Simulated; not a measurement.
**CH₃ClFMoNO: density, localisation and related maps**

Input

```
crystal:
  periodic: [false, false, false]
  atoms:
    - symbol: C
      position_ang: [0.022216, -1.132347, 0.927138]
    - symbol: Cl
      position_ang: [-1.849827, 2.199798, -1.272617]
    - symbol: F
      position_ang: [1.637338, 2.045728, -1.213307]
    - symbol: Mo
      position_ang: [0.097805, 1.012774, -1.215059]
    - symbol: "N"
      position_ang: [0.076744, 0.097918, 0.227526]
    - symbol: O
      position_ang: [0.109524, -0.105211, -2.450431]
    - symbol: H
      position_ang: [0.018806, -1.991133, 0.232127]
    - symbol: H
      position_ang: [-0.893071, -1.169497, 1.541554]
    - symbol: H
      position_ang: [0.888090, -1.220347, 1.604092]
basis:
  gaussian:
    orbitals: def2-SVPD
hamiltonian:
  xc: pbe0
output: {forces: true, orbitals: {seedname: orbitals}}
```

Run with:

```sh
dft run input.yaml --threads 2 --pin off --max-ram 5220MiB --events-out events.jsonl --progress --plain --runs-dir runs
```

Geometry: PBE0-D4/def2-SVP; core potentials replace the inner electrons of Mo.

The calculation used isolated molecule in a Gaussian basis; Kohn-Sham density functional theory, functional PBE0.

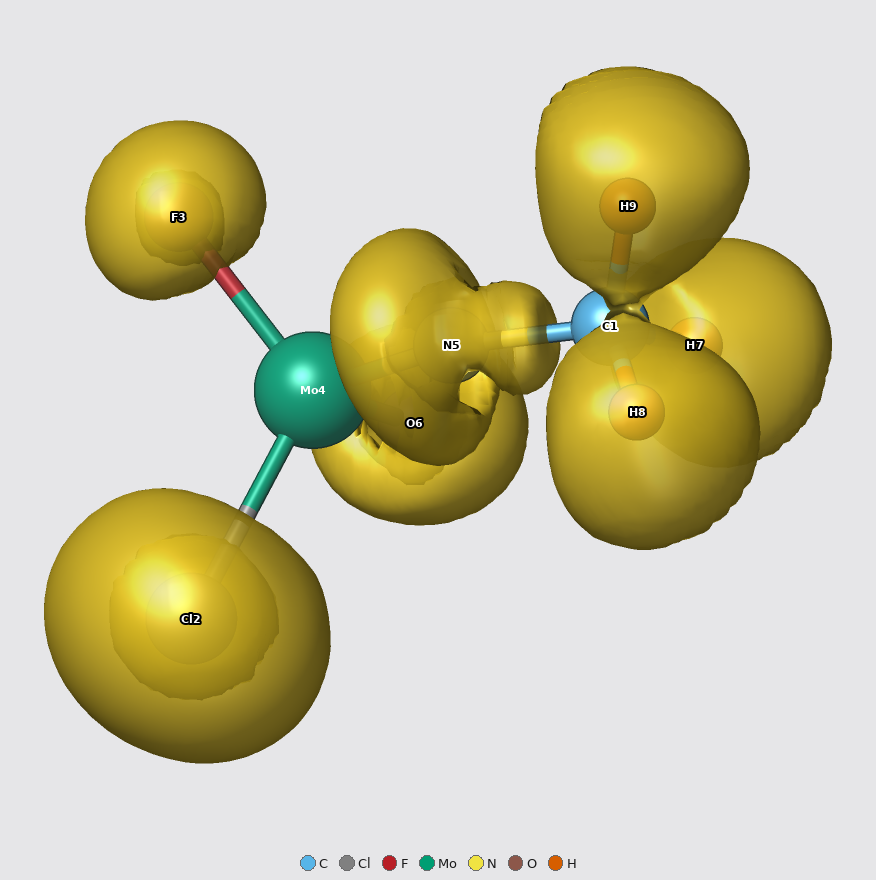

Figure 1. Isosurface of the ELF at 0.75 (yellow), seen at a tilt. Core shells and regions of very low density are left out.

### Identify the bonds, lone pairs and shells in this picture.

At this value the surface marks out one region around a hydrogen nucleus, one region on N in which the atom's valence shell and bonds are merged, one region wrapped around Cl (its valence shell), one region wrapped around F (its valence shell), one region wrapped around O (its valence shell) and one joined region spread over several atoms (C, H), in which their bonds and any lone pairs are merged. Profiles from the grid: C–N (1.42 Å): the ELF peaks at about 0.95 between the atoms (localised, covalent bonding). Mo–O (1.67 Å): the ELF peaks at about 0.80 in the valence shell of O, 0.5 Å from its nucleus, and drops to about 0.40 between the two atoms.

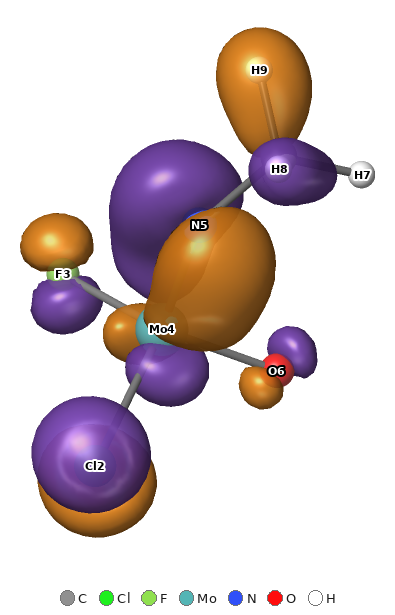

Figure 2. The HOMO−1 at ±0.15 Å⁻³ᐟ² (orange and purple are the two phases), seen at an oblique angle.

### What is the character of this orbital?

Its weight (Hirshfeld) is mainly on N5 (about 35 %), Cl2 (about 20 %), Mo4 (about 20 %), C1 (about 10 %) and F3 (about 5 %). Its energy is −8.86 eV.

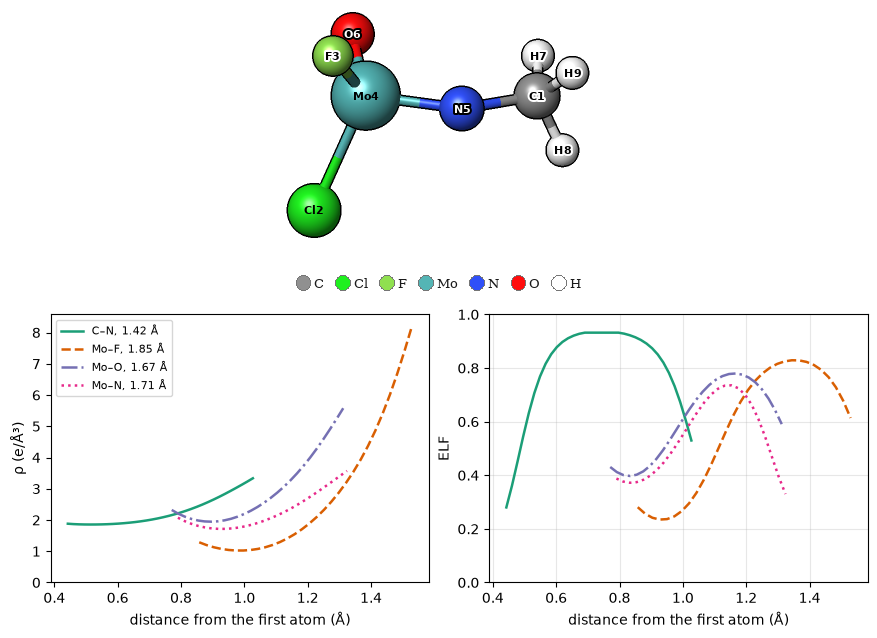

Figure 3. Electron density and electron localisation function along straight lines between neighbouring atoms. The curves leave out the atomic cores. The structure is drawn too.

### Compare the contacts.

C–N (1.42 Å): the density is about 2 e/Å³ at the midpoint; the ELF peaks at about 0.95 between the atoms (a covalent bond).
Mo–F (1.85 Å): ρ is about 1.1 e/Å³ halfway; the ELF peaks at about 0.85 in the valence shell of F, 0.5 Å from its nucleus, and drops to about 0.25 between the two atoms.
Mo–O (1.67 Å): ρ at the midpoint is about 2 e/Å³; the ELF peaks at about 0.80 in the valence shell of O, 0.5 Å from its nucleus, and drops to about 0.40 between the two atoms.
Mo–N (1.71 Å): the density is about 1.8 e/Å³ at the midpoint; the ELF peaks at about 0.75 in the valence shell of N, 0.6 Å from its nucleus, and is about 0.35 at the midpoint.

Timing: the run behind this (9 atoms in its input) took 5.1 s (wall time) on 2 threads of Intel Xeon Platinum 8488C (Sapphire Rapids). The host was shared with other jobs. The program was a development build.
